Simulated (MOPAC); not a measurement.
**C3H2O (propiolaldehyde) at PM6**

Aim: the vertical ionisation energy of C3H2O (propiolaldehyde) at PM6, from 2 runs. 

The results are computed with MOPAC 23.2.5.

4 further runs of the same task are left out: 4 set aside as unsound or not needed.

## (1) Starting point

C3H2O: 6 atoms, total charge 0, spin state singlet. As SMILES, `C#CC=O`. The shape was relaxed beforehand at PM6.

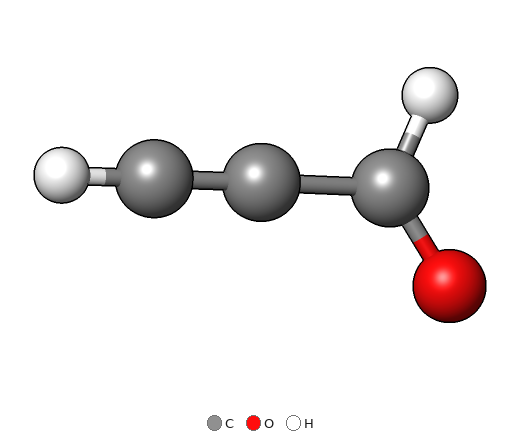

The structure, seen from a chosen angle (carbon grey, oxygen red, hydrogen white).

## (2) The harmonic vibrations at PM6

Contents of job.mop:

```
PM6 THERMO(200,600,200) FORCE AUX(PRECISION=6) THREADS=1
C3H2O

C     -0.373395 +1     1.042710 +1    -1.042333 +1
C     -0.066829 +1     0.209482 +1    -0.227919 +1
C      0.290739 +1    -0.794437 +1     0.744021 +1
O     -0.323877 +1    -1.829279 +1     0.877219 +1
H     -0.634505 +1     1.761300 +1    -1.742650 +1
H      1.173366 +1    -0.545457 +1     1.361361 +1
```

On the command line:

```
$ mopac job.mop
```

job.out, shortened:

```text
MOPAC v23.2.5
PM6 CALCULATION RESULTS
[...]
           Empirical Formula: C3 H2 O  =     6 atoms
      MOLECULAR POINT GROUP   :   Cs
[...]
 DIPOLE           X         Y         Z       TOTAL
 POINT-CHG.    -1.823    -2.594    -0.163     3.174
 HYBRID        -0.202     0.210     0.013     0.292
 SUM           -2.025    -2.383    -0.150     3.131
          GRADIENT NORM =   0.13720
[...]
          ZERO POINT ENERGY      22.723 KCAL/MOL
[...]
 FREQUENCY           241.05         C 2 -- C 3         +26.2% (172.7%)      0.1%
[...]
 FREQUENCY           347.76         C 1 -- C 2         +45.7% (113.3%)      0.0%
[...]
 FREQUENCY          1784.23         C 3 -- O 4         +57.2% ( 99.8%)     99.8%
[...]
 FREQUENCY          2365.46         C 1 -- C 2         +57.4% ( 92.1%)    100.0%
[...]
 FREQUENCY          2643.52         C 3 -- H 6         +97.3% ( 99.7%)    100.0%
[...]
 FREQUENCY          2871.98         C 1 -- H 5         +83.7% ( 96.3%)    100.0%
[...]
   TEMP. (K)   PARTITION FUNCTION   H.O.F.    ENTHALPY  HEAT CAPACITY ENTROPY
                                   KCAL/MOL   CAL/MOLE    CAL/K/MOL  CAL/K/MOL
 298.00  VIB.     0.1970D+01                   762.5610     6.3633     3.9068
         ROT.     0.2288D+05                   888.2803     2.9808    22.9287
         INT.     0.4509D+05                  1650.8413     9.3441    26.8355
         TRA.     0.3841D+27                  1480.4672     4.9680    37.8817
         TOT.                       31.950    3131.3085    14.3121    64.7172
 200.00  VIB.     0.1344D+01                   270.2133     3.6891     1.9388
         ROT.     0.1258D+05                   596.1613     2.9808    21.7401
[...]
           FORCE CONSTANT IN CARTESIAN COORDINATES (Millidynes/A)
    ATOM   CHEMICAL       X               Y               Z
   NUMBER   SYMBOL  FORCE CONSTANT  FORCE CONSTANT  FORCE CONSTANT
      1       C       23.368038        1.039759        1.121925
      2       C       25.416741        1.646465        1.020538
      3       C        9.897737       12.114467        2.648686
      4       O        4.667514        9.860848        0.336967
      5       H        4.363251        0.340371        0.358493
      6       H        1.388113        3.377595        0.319544
[...]
 * JOB ENDED NORMALLY *
[...]
```

It took 0.12 s on 1 thread of Arm Neoverse N1, shared host.

## (3) The doublet cation: the energy at PM6

Contents of run.mop:

```
DISP UHF DOUBLET CHARGE=1 1SCF PM6 AUX(PRECISION=9) THREADS=1
job C3H2O

C     -0.373395 1     1.042710 1    -1.042333 1
C     -0.066829 1     0.209482 1    -0.227919 1
C      0.290739 1    -0.794437 1     0.744021 1
O     -0.323877 1    -1.829279 1     0.877219 1
H     -0.634505 1     1.761300 1    -1.742650 1
H      1.173366 1    -0.545457 1     1.361361 1
```

On the command line:

```
$ mopac run.mop
```

run.out, shortened:

```text
MOPAC v23.2.5
PM6 CALCULATION RESULTS
[...]
           Empirical Formula: C3 H2 O  =     6 atoms
      MOLECULAR POINT GROUP   :   Cs
[...]
     SCF FIELD WAS ACHIEVED
[...]
     *    WARNING - An energy term is incorrect or missing!
     *    FINAL HEAT OF FORMATION     =    260.64962 KCAL/MOL
     *    SUM OF CONTRIBUTIONS TO HoF =    248.64961 KCAL/MOL
     *                     DIFFERENCE =     12.00000 KCAL/MOL
          TOTAL ENERGY            =       -673.77632 EV
          ELECTRONIC ENERGY       =      -1714.35762 EV
          CORE-CORE REPULSION     =       1040.58131 EV
          COSMO AREA              =         92.84 SQUARE ANGSTROMS
          COSMO VOLUME            =         74.30 CUBIC ANGSTROMS
          IONIZATION POTENTIAL    =         17.541997 EV
          ALPHA SOMO LUMO (EV)    =        -17.634 -7.435
          BETA  SOMO LUMO (EV)    =        -17.542 -9.206
          NO. OF ALPHA ELECTRONS  =         10
          NO. OF BETA  ELECTRONS  =          9
[...]
                             CARTESIAN COORDINATES
   1    C       -0.373395000     1.042710000    -1.042333000
   2    C       -0.066829000     0.209482000    -0.227919000
   3    C        0.290739000    -0.794437000     0.744021000
   4    O       -0.323877000    -1.829279000     0.877219000
   5    H       -0.634505000     1.761300000    -1.742650000
   6    H        1.173366000    -0.545457000     1.361361000
           Empirical Formula: C3 H2 O  =     6 atoms
      MOLECULAR POINT GROUP   :   Cs
[...]
              NET ATOMIC CHARGES AND DIPOLE CONTRIBUTIONS
  ATOM NO.   TYPE          CHARGE      No. of ELECS.   s-Pop       p-Pop
    1          C           0.260940        3.7391     1.17592     2.56314
    2          C          -0.357067        4.3571     1.07520     3.28187
    3          C           0.313926        3.6861     1.13652     2.54956
    4          O           0.263900        5.7361     1.88395     3.85215
    5          H           0.233921        0.7661     0.76608
    6          H           0.284379        0.7156     0.71562
 DIPOLE           X         Y         Z       TOTAL
 POINT-CHG.     1.136     0.668     0.568     1.435
 HYBRID        -0.091    -0.404     0.184     0.453
 SUM            1.046     0.265     0.752     1.315
[...]
                    (S**2)  =    0.810883
[...]
 * JOB ENDED NORMALLY *
[...]
```

Wall time 0.04 s (1 thread of Arm Neoverse N1, shared host).

## (4) Summary of results

Level: PM6.

| quantity | value |
| --- | --- |
| run 2, PM6: heat of formation | 31.9 kcal/mol |
| run 2, PM6: lowest harmonic wavenumber | 241 cm⁻¹ |
| run 2, PM6: highest harmonic wavenumber | 2872 cm⁻¹ |
| run 2, PM6: zero-point energy | 95.1 kJ/mol |
| doublet cation: total energy | -24.76082 Eh |
| doublet cation: HOMO energy (over α and β) | -17.54 eV |
| doublet cation: LUMO energy (over α and β) | -9.21 eV |
| doublet cation: heat of formation | 260.6 kcal/mol |
| doublet cation: ⟨S²⟩ | 0.811 |
| vertical ionisation energy (to the doublet cation) | 9.917 eV |

The vertical ionisation energy comes to 9.92 eV (229 kcal/mol). All 12 modes (run 2, PM6) are real, so the shape is a minimum at this level.
